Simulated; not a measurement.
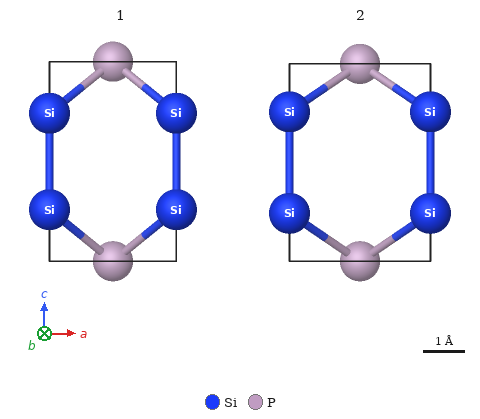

Two geometries of crystalline Si2P (a generated structure, set up in P4/mmm) (coarse preliminary run), drawn at one scale. One is the start of a relaxation, the other its converged end. The picture is a ball-and-stick view of the cell of the calculation, seen along the b axis.

All numbers below come from DFT PBE, scalar-relativistic, plane waves, PAW. Set-up: plane-wave cutoff 420 eV; k-point mesh 6 × 6 × 4; occupations gaussian; smearing width 0.1 eV; no spin polarisation; cell and atoms relaxed; force threshold 0.04 eV/Å; at most 70 steps.

Q: Which geometry has the lower energy?

A: Structure 1 is the relaxed one. Over 8 accepted moves (11 points after the start) the energy falls by 96.4 meV per atom. The largest force component goes from 0.14 to 0.0019 eV/Å. The pressure goes from −6.82 to −0.08 GPa. The line search rejected the trial steps at points 3, 6 of the run, counted from 0. The SCF was repeated once at an unchanged geometry on a basis and grid sized afresh for the cell, which shifted the energy by 0.2 meV per atom at most. The largest moves relative to the cell, 0.077 Å, are those of Si atoms. P stays in place. The volume changes by −18.0 %, with a = b 3.498 → 3.150 Å (−10.0 %), c 4.897 → 4.954 Å (+1.2 %). Some distances before and after: Si–Si 2.379 → 2.561 Å, P–Si 2.745 → 2.569 Å, Si–Si 2.517 → 2.393 Å. The space group stays P4/mmm (No. 123). The run took 28 s on 1 thread of AMD EPYC 7R43 64-Core Processor (Zen 3), with other jobs on the host, peak memory 0.37 GiB.
